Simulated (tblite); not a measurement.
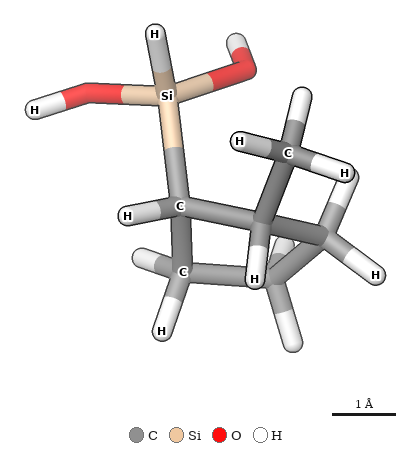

C$_{6}$H$_{14}$O$_{2}$Si, before the relaxation. Style: stick. Shown from a free direction.

Level of theory: GFN2-xTB geometry optimisation, gas phase (tblite).

```xyz
23

C     0.0228    2.2809    0.4327
C    -0.6601    1.1090   -0.2630
C    -1.5052    0.2572    0.6954
C    -1.6272   -1.1127    0.0172
C    -0.6450   -1.1025   -1.1469
C     0.2966    0.0746   -0.8706
Si    1.7871   -0.4280    0.2120
O     1.3146   -0.9041    1.6938
O     2.5411   -1.7463   -0.4186
H    -0.7394    2.9947    0.7794
H     0.5862    1.9469    1.2907
H     0.6826    2.7907   -0.2513
H    -1.2992    1.4935   -1.0472
H    -2.4866    0.7129    0.8632
H    -1.0057    0.1825    1.6520
H    -2.6442   -1.3170   -0.3084
H    -1.3600   -1.9009    0.7367
H    -0.1178   -2.0547   -1.2589
H    -1.1852   -0.9141   -2.0807
H     0.7069    0.4668   -1.8042
H     2.7666    0.6528    0.3483
H     1.7084   -1.6858    2.0662
H     2.8485   -1.7153   -1.3077
```

> Predict the outcome.

H22 moves most after the best rigid fit: 0.089 Å. By element the largest moves are H 0.089 Å, C 0.024 Å, O 0.023 Å, Si 0.017 Å. Near-neighbour distances that change, for instance: C2–H13 1.082 → 1.098 Å, C4–C5 1.523 → 1.535 Å, C1–H10 1.100 → 1.089 Å, O9–H23 0.941 → 0.951 Å. Over 37 geometry steps the energy falls by 0.61 kcal/mol.

Final geometry:

```xyz
23

C     0.0148    2.2807    0.4357
C    -0.6545    1.1041   -0.2550
C    -1.5116    0.2583    0.6899
C    -1.6201   -1.1232    0.0244
C    -0.6520   -1.0914   -1.1667
C     0.3008    0.0751   -0.8705
Si    1.7766   -0.4382    0.2212
O     1.2919   -0.9094    1.6950
O     2.5310   -1.7519   -0.4038
H    -0.7351    2.9864    0.7891
H     0.5964    1.9392    1.2876
H     0.6788    2.8008   -0.2514
H    -1.2944    1.4921   -1.0582
H    -2.4876    0.7107    0.8642
H    -0.9989    0.1710    1.6470
H    -2.6375   -1.3313   -0.3086
H    -1.3353   -1.9038    0.7283
H    -0.1321   -2.0408   -1.2942
H    -1.2025   -0.8858   -2.0887
H     0.7096    0.4697   -1.8075
H     2.7600    0.6413    0.3445
H     1.7566   -1.6291    2.1146
H     2.8308   -1.7435   -1.3067
```

The end point in the same view:

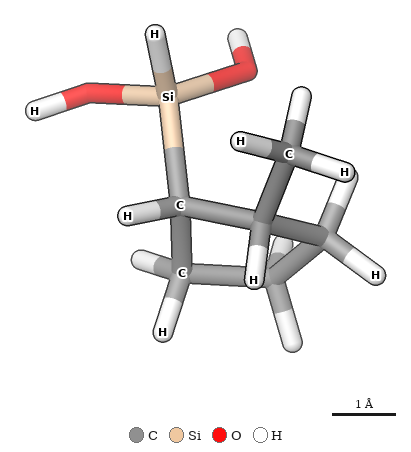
